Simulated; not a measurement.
# The Cr2NOS MXene monolayer between two gates

Aim: charge, voltage and capacitance of the Cr2NOS MXene monolayer in a field-effect set-up.

Program: an electronic-structure code. Level of theory: plane-wave DFT, PBE-D3(BJ), built-in PAW, in the first sound run; inputs show where later runs differ. Results are calculated unless marked as measured.

## 1. Starting point

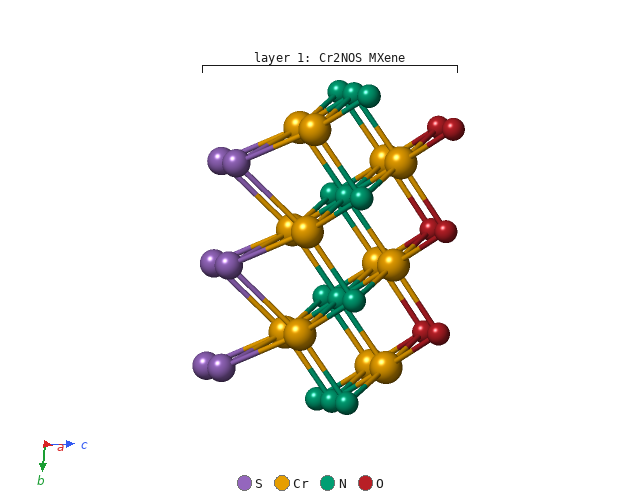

Start, viewed from the side, with the c axis across the page; sulfur purple, chromium orange, nitrogen teal, oxygen red. 2×3×1 cells are drawn. Some periodic images of atoms are drawn too.

The cell holds 5 atoms: 1 S, 2 Cr, 1 N and 1 O. Its edges and angles: a = 2.764 Å, b = 2.764 Å, c = 40.790 Å, α = 90.0°, β = 90.0°, γ = 120.0°. Vacuum lies along c.

## 2. Relaxation

The starting cell is a guess, so the in-plane lattice and the atoms are relaxed first, with the slab cut off from its images along the normal.

The input, input.yaml:

```yaml
crystal:
  lattice:
    - [2.764476, 0.0, 0.0]
    - [-1.382238, 2.3941064442, 0.0]
    - [0.0, 0.0, 40.7899742894]
  atoms:
    - { symbol: S, position: [0.3333333333, 0.6666666667, 0.4400591153] }
    - { symbol: Cr, position: [0.6666666667, 0.3333333333, 0.4806930076], spin: 2.0 }
    - { symbol: "N", position: [0.0, 0.0, 0.507434593] }
    - { symbol: Cr, position: [0.3333333333, 0.6666666667, 0.5341761783], spin: 2.0 }
    - { symbol: O, position: [0.6666666667, 0.3333333333, 0.5599408847] }
  periodic: [true, true, false]
magnetization:
  spin_polarized: true
kpoints:
  mp_grid: { grid: [12, 12, 1] }
hamiltonian:
  xc: pbe
  dispersion: d3bj
scf:
  occupations: { method: fermi_dirac, width: 0.05 }
  convergence: { dr2_threshold: 1.0e-09 }
relax:
  f_tol: 0.004
  max_steps: 90
  cell: {}
output:
  write_potential: true
  write_density: true
  volumetric_format: npy
```

On the command line:

```bash
$ dft run input.yaml --threads 4 --pin off --max-ram 12288MiB --backend cpu --events-out ev --progress --plain --runs-dir out
```

Numbers of over 12 decimals in the logs are rounded to 6 here.

The log of the run:

```text
Warning: relax.cell: scf.convergence.dr2_threshold = 1e-9 eV is looser than the 2.25518465867e-10 eV advised for a relaxation that steers and ends on the stress (1e-10 eV for each atom of the cell: 5, times the square of relax.cell.stress_2d_tol = 0.05 N/m over 14.9 Å (the atoms' height at the walk's start and 5 Å past either face), 3.358e-2 GPa, over a crystal's default 0.05). What an SCF threshold leaves in a stress goes as its square root, and in the free energy as the threshold itself, and one threshold admits the most on a small cell: [figures from the program's tests cut] Set scf.convergence.dr2_threshold to 2.25518465867e-10 eV or tighter. [rest of the remark cut]
Engine: dft, aarch64-unknown-linux-gnu
Pseudopotentials: kind: paw
Pseudopotential: S, paw, valence charge 6, recommended cutoff 420 eV (normal), S.paw
Pseudopotential: Cr, paw, valence charge 14, recommended cutoff 420 eV (normal), Cr.paw
Pseudopotential: N, paw, valence charge 5, recommended cutoff 420 eV (normal), N.paw
Pseudopotential: O, paw, valence charge 6, recommended cutoff 420 eV (normal), O.paw
Functional definition: PBE
  parameter kappa = 0.804
  parameter beta = 0.066725
  exchange = pbe_x(kappa = kappa, mu = beta*pi^2/3)
  correlation = pbe_c(beta = beta)
Crystal: 5 atoms, lattice volume = 269.966 Å³
Basis set: ecut = 420 eV, 5297 PW (Γ), exchange–correlation on 40×40×576 points (8 copies of the dense FFT grid, shifted against one another)
Bands: 30, of which v1, the nominal top of the filled ones, is band 23 counted from 1 (22 counted from 0)
Symmetry: 6 space group operations
Space group: P3m1 (ITA 156), of the structure as read, at distance tolerance 6.5e-5 Å
Magnetic group: BNS 156.49 (UNI 1279), of the structure as read, at distance tolerance 6.5e-5 Å
k-points: 19 of 144 (time reversal used)
Non-local potential: S, projectors of the file, l = 0: 2, l = 1: 2, l = 2: 2
Non-local potential: Cr, projectors of the file, l = 0: 3, l = 1: 2, l = 2: 3, l = 3: 1
Non-local potential: N, projectors of the file, l = 0: 2, l = 1: 2, l = 2: 1
Non-local potential: O, projectors of the file, l = 0: 2, l = 1: 2, l = 2: 1
PAW form: soft (Blöchl's): semilocal exchange-correlation on the pseudo side does not see the compensation charge
PAW one-centre angular grid: S, 110 points (default); XC on 64 Gauss nodes
PAW one-centre angular grid: Cr, 590 points (default); XC on 64 Gauss nodes
PAW one-centre angular grid: N, 110 points (default); XC on 64 Gauss nodes
PAW one-centre angular grid: O, 110 points (default); XC on 64 Gauss nodes
Initial density: superposition of atomic densities (neutral atoms: chi_scale 0, normalization atom)
Starting moments: Σ|m| = 4 μB on 2 of 5 sites
Initial wavefunctions: pseudopotential atomic-orbital guess
Functional: x = pbe(κ = 0.804, μ = 0.219515), c = pbe(β = 0.066725)
SCF iter   1: F=—  HF=-8620.993810 eV  |F-HF|=—  |Δ(HF+E_count)|=         —  Δρ=6.46e-2 (↑6.46e-2 ↓4.96e-2)  dr2=3.75e1  dr2_m=4.16e-1  M=2.725 μB ∫|m|=2.952 μB  β_m=0.30  ethr=3.10e-3  ⟨swp⟩=18.6  Hψ=10465  notcnv=0
Mixer restart at iter 1: flushing history
preconditioner: auto → LDOS  [metal: Δε(μ)=0.007 eV  Ē_g=11.012 eV  σ=0.050 eV  W_gap=0.03  n_scr=26 (ndim 8)  ℏωp=12.2 eV  f_vac=0.792  D(μ)=3.19/eV (n_scr^D=18)]
spin=Collinear: LDOS preconditioning applied to the charge; magnetization (m = ρ↑ − ρ↓) channel mixes plain (no charge-response kernel on spin).
SCF iter   2: F=—  HF=-8614.320518 eV  |F-HF|=—  |Δ(HF+E_count)|=    6.67e0  Δρ=3.70e-2 (↑3.70e-2 ↓3.22e-2)  dr2=1.52e1  dr2_m=1.33e-1  M=2.820 μB ∫|m|=3.027 μB  β_m=0.51  ethr=3.10e-3  ⟨swp⟩=4.4  Hψ=3396  notcnv=0  defer=49
SCF iter   3: F=—  HF=-8610.937270 eV  |F-HF|=—  |Δ(HF+E_count)|=    3.38e0  Δρ=7.61e-3 (↑7.61e-3 ↓6.88e-3)  dr2=1.04e0  dr2_m=3.34e-2  M=2.767 μB ∫|m|=2.956 μB  β_m=0.54  ethr=3.10e-3  ⟨swp⟩=4.6  Hψ=3755  notcnv=0  defer=39
SCF iter   4: F=—  HF=-8610.915872 eV  |F-HF|=—  |Δ(HF+E_count)|=   2.14e-2  Δρ=4.51e-3 (↑4.51e-3 ↓4.46e-3)  dr2=2.55e-1  dr2_m=2.42e-2  M=2.720 μB ∫|m|=2.907 μB  β_m=0.77  ethr=2.30e-3  ⟨swp⟩=2.9  Hψ=1858  notcnv=0  defer=33
SCF iter   5: F=—  HF=-8611.054343 eV  |F-HF|=—  |Δ(HF+E_count)|=         —  Δρ=1.19e-2 (↑1.19e-2 ↓9.95e-3)  dr2=6.55e-2  dr2_m=2.94e-1  M=2.425 μB ∫|m|=2.589 μB  β_m=0.77  ethr=5.67e-4  ⟨swp⟩=3.6  Hψ=2428  notcnv=0  defer=33
SCF iter   6: F=—  HF=-8611.035133 eV  |F-HF|=—  |Δ(HF+E_count)|=   1.92e-2  Δρ=6.05e-3 (↑5.65e-3 ↓6.05e-3)  dr2=1.14e-2  dr2_m=8.38e-2  M=2.280 μB ∫|m|=2.439 μB  β_m=0.88  ethr=1.46e-4  ⟨swp⟩=3.4  Hψ=2567  notcnv=0  defer=33
SCF iter   7: F=—  HF=-8611.043988 eV  |F-HF|=—  |Δ(HF+E_count)|=   8.86e-3  Δρ=4.41e-3 (↑4.41e-3 ↓2.84e-3)  dr2=1.22e-2  dr2_m=3.16e-2  M=1.987 μB ∫|m|=2.172 μB  β_m=0.94  ethr=2.53e-5  ⟨swp⟩=3.7  Hψ=3087  notcnv=0  defer=31
SCF iter   8: F=—  HF=-8611.045571 eV  |F-HF|=—  |Δ(HF+E_count)|=   1.58e-3  Δρ=1.86e-3 (↑1.83e-3 ↓1.86e-3)  dr2=9.32e-2  dr2_m=3.55e-3  M=1.660 μB ∫|m|=2.263 μB  β_m=0.97  ethr=2.53e-5  ⟨swp⟩=3.6  Hψ=3004  notcnv=0  defer=31
SCF iter   9: F=—  HF=-8611.041096 eV  |F-HF|=—  |Δ(HF+E_count)|=   4.48e-3  Δρ=3.13e-3 (↑3.13e-3 ↓2.27e-3)  dr2=3.11e-2  dr2_m=1.63e-2  M=1.448 μB ∫|m|=2.517 μB  β_m=0.77  ethr=2.53e-5  ⟨swp⟩=3.6  Hψ=2982  notcnv=0  defer=30
SCF iter  10: F=—  HF=-8611.040378 eV  |F-HF|=—  |Δ(HF+E_count)|=   7.18e-4  Δρ=1.88e-4 (↑1.88e-4 ↓1.26e-4)  dr2=1.28e-3  dr2_m=1.35e-5  M=1.708 μB ∫|m|=2.273 μB  β_m=0.71  ethr=2.53e-5  ⟨swp⟩=3.0  Hψ=2713  notcnv=0  defer=30
SCF iter  11: F=—  HF=-8611.040346 eV  |F-HF|=—  |Δ(HF+E_count)|=   3.21e-5  Δρ=1.76e-4 (↑1.40e-4 ↓1.76e-4)  dr2=4.19e-5  dr2_m=5.75e-5  M=1.730 μB ∫|m|=2.260 μB  β_m=0.79  ethr=2.85e-6  ⟨swp⟩=2.8  Hψ=2074  notcnv=0  defer=30
SCF iter  12: F=—  HF=-8611.040336 eV  |F-HF|=—  |Δ(HF+E_count)|=   1.05e-5  Δρ=3.43e-5 (↑3.30e-5 ↓3.43e-5)  dr2=1.48e-5  dr2_m=2.04e-6  M=1.718 μB ∫|m|=2.273 μB  β_m=0.89  ethr=9.31e-8  ⟨swp⟩=3.8  Hψ=2888  notcnv=0  defer=30
SCF iter  13: F=—  HF=-8611.040337 eV  |F-HF|=—  |Δ(HF+E_count)|=   9.34e-7  Δρ=2.00e-5 (↑1.20e-5 ↓2.00e-5)  dr2=7.58e-7  dr2_m=5.73e-7  M=1.718 μB ∫|m|=2.273 μB  β_m=0.95  ethr=3.29e-8  ⟨swp⟩=1.7  Hψ=1386  notcnv=0  defer=30
SCF iter  14: F=—  HF=-8611.040337 eV  |F-HF|=—  |Δ(HF+E_count)|=   3.61e-7  Δρ=4.71e-6 (↑4.71e-6 ↓2.94e-6)  dr2=1.56e-7  dr2_m=1.97e-8  M=1.719 μB ∫|m|=2.272 μB  β_m=0.85  ethr=1.68e-9  ⟨swp⟩=3.4  Hψ=2597  notcnv=0  defer=30
[...]
relax step  12: F+E_penalty+E_count = -8611.89372745 eV  Δ(F+E_penalty+E_count) = -2.900e-3 eV  max|allowed force component| = 3.172e-2 eV/Å  Δτ_max = 0.0167 Å  P = -0.117 N/m  Ω = 316.638 Å³  energy of the carried Pulay correction = -2.223e-3 eV  fix = [c, alpha, beta]  reactions: c -0.000 N/m  (11 SCF iters, accepted)
relax step  13: F+E_penalty+E_count = -8611.89333380 eV  Δ(F+E_penalty+E_count) = +3.937e-4 eV  max|allowed force component| = 1.036e-1 eV/Å  Δτ_max = 0.0077 Å  P = +0.088 N/m  Ω = 316.725 Å³  energy of the carried Pulay correction = -2.272e-3 eV  fix = [c, alpha, beta]  (9 SCF iters, rejected (line search))
relax step  14: F+E_penalty+E_count = -8611.89385281 eV  Δ(F+E_penalty+E_count) = -1.254e-4 eV  max|allowed force component| = 8.341e-4 eV/Å  Δτ_max = 0.0010 Å  P = +0.001 N/m  Ω = 316.498 Å³  energy of the carried Pulay correction = -2.145e-3 eV  fix = [c, alpha, beta]  reactions: c +0.000 N/m  (8 SCF iters, accepted)
Basis set: ecut = 420 eV, 5993 PW (Γ), exchange–correlation on 48×48×576 points (8 copies of the dense FFT grid, shifted against one another)
iter 1 solved again at ethr=1.16e-7 eV; its pass at ethr=3.10e-3 eV (dr2=5.22e-5 eV) is discarded
SCF iter   1: F=—  HF=-8611.893723 eV  |F-HF|=—  |Δ(HF+E_count)|=         —  Δρ=4.71e-5 (↑4.71e-5 ↓4.65e-5)  dr2=1.15e-6  dr2_m=4.66e-7  M=0.492 μB ∫|m|=4.767 μB  β_m=0.65  ethr=1.16e-7  ⟨swp⟩=6.8  Hψ=15236  notcnv=0
preconditioner: auto → LDOS  [metal: Δε(μ)=0.014 eV  Ē_g=8.385 eV  σ=0.050 eV  W_gap=0.07  n_scr=20 (ndim 8)  ℏωp=11.2 eV  f_vac=0.804  D(μ)=3.76/eV (n_scr^D=18)]
spin=Collinear: LDOS preconditioning applied to the charge; magnetization (m = ρ↑ − ρ↓) channel mixes plain (no charge-response kernel on spin).
SCF iter   2: F=—  HF=-8611.895505 eV  |F-HF|=—  |Δ(HF+E_count)|=   1.78e-3  Δρ=1.65e-5 (↑1.65e-5 ↓1.62e-5)  dr2=2.06e-7  dr2_m=5.85e-8  M=0.492 μB ∫|m|=4.767 μB  β_m=0.59  ethr=2.57e-9  ⟨swp⟩=3.6  Hψ=2650  notcnv=0
SCF iter   3: F=—  HF=-8611.895945 eV  |F-HF|=—  |Δ(HF+E_count)|=   4.41e-4  Δρ=3.67e-6 (↑3.67e-6 ↓3.36e-6)  dr2=3.02e-8  dr2_m=2.93e-9  M=0.492 μB ∫|m|=4.767 μB  β_m=0.62  ethr=4.57e-10  ⟨swp⟩=4.0  Hψ=2575  notcnv=0
SCF iter   4: F=—  HF=-8611.895997 eV  |F-HF|=—  |Δ(HF+E_count)|=   5.18e-5  Δρ=8.33e-7 (↑8.33e-7 ↓7.96e-7)  dr2=7.86e-9  dr2_m=1.72e-10  M=0.492 μB ∫|m|=4.767 μB  β_m=0.66  ethr=6.70e-11  ⟨swp⟩=4.4  Hψ=2689  notcnv=0
SCF iter   5: F=—  HF=-8611.896000 eV  |F-HF|=—  |Δ(HF+E_count)|=   2.42e-6  Δρ=2.78e-7 (↑2.78e-7 ↓2.77e-7)  dr2=1.52e-9  dr2_m=1.57e-11  M=0.492 μB ∫|m|=4.767 μB  β_m=0.70  ethr=1.75e-11  ⟨swp⟩=2.8  Hψ=1920  notcnv=0
SCF iter   6: F=-8611.896000 eV  HF=-8611.896000 eV  |F-HF|=1.87e-8  |Δ(HF+E_count)|=   1.10e-7  Δρ=1.99e-7 (↑1.99e-7 ↓1.41e-7)  dr2=3.18e-10  dr2_m=4.44e-11  M=0.492 μB ∫|m|=4.767 μB  ethr=2.22e-12  ⟨swp⟩=12.2  Hψ=9150  notcnv=0
the starting moments were not kept: 1 of 2 ended reversed and 1 kept their direction, counting a site from 0.1 μB. The largest reversed, site 1 (counted from 0, in the order of the report's site_moments_mub), started with +2.0 μB and closes at -1.7e0 μB in its sphere.
SCF 15 converged in 6 iterations: F = -8611.896000 eV  dr2 = 3.18e-10
relax step  15: F+E_penalty+E_count = -8611.89599976 eV  Δ(F+E_penalty+E_count) = -2.147e-3 eV  max|allowed force component| = 5.186e-4 eV/Å  Δτ_max = 0.0000 Å  P = +0.013 N/m  Ω = 316.498 Å³  fix = [c, alpha, beta]  reactions: c +0.000 N/m  stress off target by 1.30e-2 N/m on what of the cell is left free  SCF on the basis re-selected at this cell (its energy is not comparable with the rows above)  (6 SCF iters)
basis re-selected at this cell: Δ(F+E_penalty+E_count) = -2.147e-3 eV, ΔP = +0.012 N/m vs the last step (what re-selecting the basis moved, of the pressure what is left beyond the Pulay correction that the steps carried, after the strain that the cell walked since its last selection, with what the two solves' SCF thresholds leave and, on support functions, any second-order correction that the steps lacked; it is no measure of the basis error at this ecutwfc). The dense FFT grid was sized anew with the basis: this SCF ran on 24×24×288 points, the steps before it on 20×20×288, so part of this shift can come from that change (see relax.cell in the input reference). [rest of the remark cut]
WARN: The output density's exchange-correlation potential varies sharply where the density is thin. Do not read a vacuum level from v_tot or v_xc, or from such a field of the output density. On a cell that repeats whose density bears no net charge and no dipole along the vacuum's axis use v_es (v_loc + v_h of the components); under efield.dipole_correction with no amplitude use v_es + v_field, which holds any externa [...]
SCF converged after 6 iterations
Magnetization: 0.4916 μB (22.7458 up, 22.2542 down)
Absolute magnetization: 4.7683 μB (∫|ρ↑−ρ↓|, with the PAW one-centre terms)
Spin contamination: 1.9148 ħ² per cell (⟨S²⟩ above its minimum at these occupations)
Per-site moments (μB) at R_I (Å): [(0.091336, 0.971650), (-1.711410, 0.817882), (0.034395, 0.817882), (1.992083, 0.798851), (-0.010325, 0.798851)]
Free energy (F): -8611.896000 eV
Harris-Foulkes:  -8611.896000 eV  (|F-HF|=1.87e-8)
Internal energy: -8611.865047 eV  (E = F + TS)
E sigma→0 (E₀):  -8611.880523 eV
Entropy (-TS):   -0.030953 eV (-6.191 meV/atom)
Fermi energy:    -6.046811 eV
--- Per-component energies (eV) ---
  E_band       = -1254.980711
  E_kinetic    = 1096.382575
  E_local      = -202089.909195  (includes V_loc(G=0)·N_el)
  E_nonlocal   = 282.397271
  E_hartree    = 100303.649331
  E_xc         = -509.549695
  E_vxc        = -613.295354  (∫ρ·V_xc dr)
  E_paw        = -3276.190455  (= ΣΔE_a)
  E_vpaw       = -537.855228  (= ΣTr[D̂ρ^β])
  E_aug_tail   = 0.003418  (compensation charges beyond the density's cutoff)
  E_ewald      = 95582.513419
  E_disp       = -1.161717  (pairwise vdW)
  E_smearing   = -0.030953  (= −TS)
  E_closure    = -0.000000  (closes the sum)
  Σ components = -8611.896000   (vs F -8611.896000, Δ=0.00e0)
--- Forces (eV/Å), atoms counted from 1 ---
  atom   1  S      0.00000000     0.00000000    -0.00008814
  atom   2  Cr     0.00000000     0.00000000    -0.00044530
  atom   3  N      0.00000000     0.00000000     0.00006996
  atom   4  Cr     0.00000000     0.00000000     0.00051956
  atom   5  O      0.00000000     0.00000000    -0.00005106
  max |Σ_I F_I| component: 5.01e-6 eV/Å
--- 2D stress c σ (N/m, compression-positive) ---
        0.013000      -0.000000       0.000000
       -0.000000       0.013000      -0.000000
        0.000000      -0.000000       0.000000
  P = ½ c Tr σ = 0.0130 N/m
--- Band table (eV; the first three rows and the last of 38) ---
  k-point 0 ↑: bands = [... 19 lower, -7.6220, -6.2547, -5.8188, -5.8188, -5.1266, -5.1266, -4.4131, -3.7306, ... 3 higher]
  k-point 1 ↑: bands = [... 19 lower, -7.5962, -6.5925, -6.0348, -6.0130, -5.0694, -4.8982, -4.2133, -3.9322, ... 3 higher]
  k-point 2 ↑: bands = [... 19 lower, -7.5077, -7.2575, -6.3872, -6.0523, -5.1048, -4.5277, -4.2633, -3.8671, ... 3 higher]
  k-point 18 ↓: bands = [... 19 lower, -9.1138, -6.6958, -6.3961, -6.3520, -4.5573, -4.4438, -3.9237, -3.5073, ... 3 higher]
  the weakly bound empty levels are not read free of the cell's end (no_gap_told)
--- Relaxed structure (13 steps of the walk, 10 accepted, 2 SCFs on fresh bases) ---
  F+E_penalty+E_count = -8611.89599976 eV   max|allowed force component| = 5.186e-4 eV/Å   (the final SCF, on the basis selected at the relaxed cell)
  cell:  # Å, volume = 316.4984 Å³
    - [2.993255, 0, 0]
    - [-1.496628, 2.592235, 0]
    - [0, 0, 40.7899742894]
  atoms:
    - { symbol: S, position: [0.333333, 0.666667, 0.442462] }
    - { symbol: Cr, position: [0.666667, 0.333333, 0.481703] }
    - { symbol: N, position: [-5.999751280814017e-19, -1.199950256167978e-18, 0.505531] }
    - { symbol: Cr, position: [0.333333, 0.666667, 0.535590] }
    - { symbol: O, position: [0.666667, 0.333333, 0.557017] }
```

Elapsed: 2.9 min, on 4 threads of Arm Neoverse V2, shared host; peak memory 0.84 GiB; 11 min of CPU time.

The steps of the relaxation:

```
step  energy less that of the first step (eV)  largest force component (eV/Å)  volume (Å³)
   1                                   0.0000                          2.6460       269.97
   2                                  -0.4515                          1.3759       286.05
   3                                  -0.7439                          0.5944       313.79
   4                                  -0.7661                          0.4249       313.45
   5                                  -0.7432                          1.0523       314.27
   6                                  -0.7821                          0.1337       313.26
   7                                  -0.7820                          0.1820       313.22
   8                                  -0.7846                          0.0218       312.72
   9                                  -0.7848                          0.0091       312.36
  10                                  -0.7847                          0.0007       312.44
 11*                                  -0.8505                          0.0097       312.44
  12                                  -0.8534                          0.0317       316.64
  13                                  -0.8530                          0.1036       316.73
  14                                  -0.8535                          0.0008       316.50
 15*                                  -0.8557                          0.0005       316.50
```

Relaxation steps marked * repeat the geometry before them on a plane-wave basis chosen anew for their cell, so energy and pressure can jump there. Relaxation steps 5, 7, 13 were tried and not accepted.

Forces are held to the 6 operations that the run works with; a distortion that breaks them can't arise in this run.

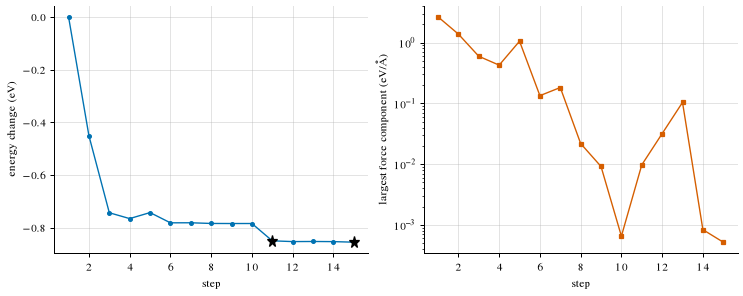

Energy and largest force along the relaxation. Stars mark steps on a basis chosen anew.

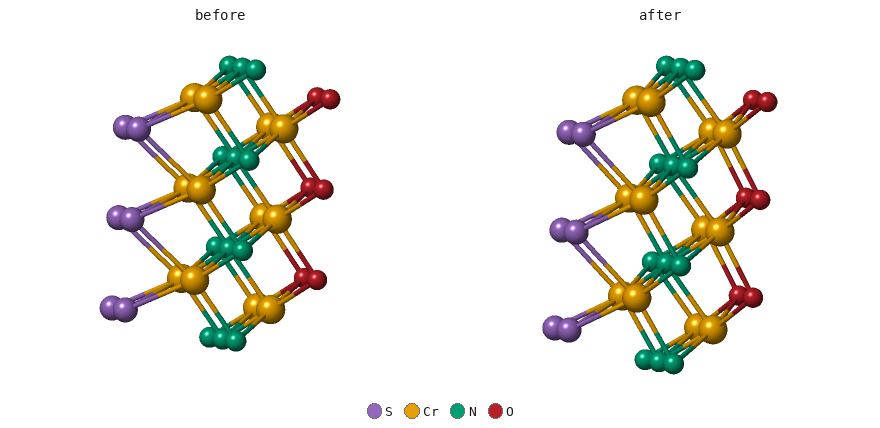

The structure before and after the relaxation, drawn at the same scale.

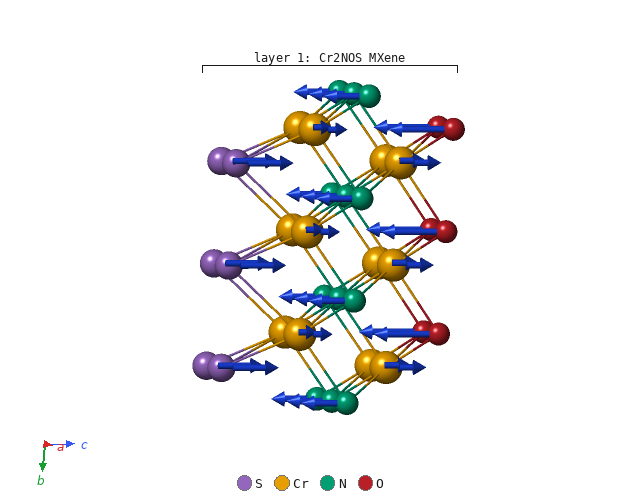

Displacements in the relaxation, exaggerated, measured against the changing cell; the longest in the cell stands for 0.12 Å. 2×3×1 cells are drawn. Some periodic images of atoms are drawn too.

```
cell as run  before  after  change
      a (Å)   2.764  2.993  +8.3 %
      b (Å)   2.764  2.993  +8.3 %
```

The atoms that moved most (Å, along periodic axes as changes of fractional coordinates times the final cell, across vacuum about the mean position):

```
atom     dx     dy      dz  length
  O5  0.000  0.000  -0.119   0.119
  S1  0.000  0.000   0.098   0.098
  N3  0.000  0.000  -0.078   0.078
 Cr4  0.000  0.000   0.058   0.058
 Cr2  0.000  0.000   0.041   0.041
```

The relaxed structure:

```xyz
5
Lattice="2.9933 0.0000 0.0000 -1.4966 2.5922 0.0000 0.0000 0.0000 40.7900" Properties=species:S:1:pos:R:3
S     0.0000    1.7282   18.0480
Cr    1.4966    0.8641   19.6486
N     0.0000    0.0000   20.6206
Cr    0.0000    1.7282   21.8467
O     1.4966    0.8641   22.7207
```

Numbers from this step:

```
energy at zero smearing : -8611.8805 eV
total moment            : 0.4916 μB
site moments            : 0.09134, -1.711, 0.03440, 1.992, -0.01032 μB
```

Site moment by atom:

```
atom  site moment (μB)
  S1              0.09
 Cr2             -1.71
  N3              0.03
 Cr4              1.99
  O5             -0.01
```

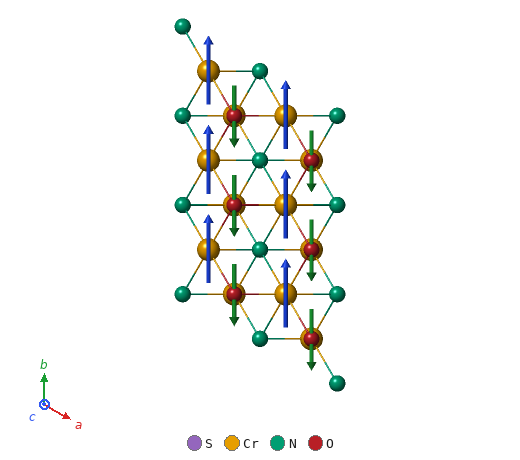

Site moment as arrows, the longest 1.99 μB. Up and down stand for the sign. Arrows give size and sign along the axis of quantisation, drawn up and down the page. The two directions have two colours. S lies hidden behind other atoms in this view. 2×3×1 cells are drawn. Some periodic images of atoms are drawn too.

The lattice constant a goes from 2.764 to 2.993 Å.

(Part 1 of 4 ends here.)

[Logs are printed without paths, hosts, clocks, repeated set-up lines and the standing remarks that a program may print on its own settings, such as how far it seeks lower states.]

[Hosts, paths, dates, database ids (printed as entryN), source tags and the programs' standing remarks are cut or masked in the printed files.]

[Maps of the electrostatic potential energy from the program leave out the sawtooth potential of an applied field or a dipole correction, so their vacuum need not be flat; planar profiles and work functions include it.]
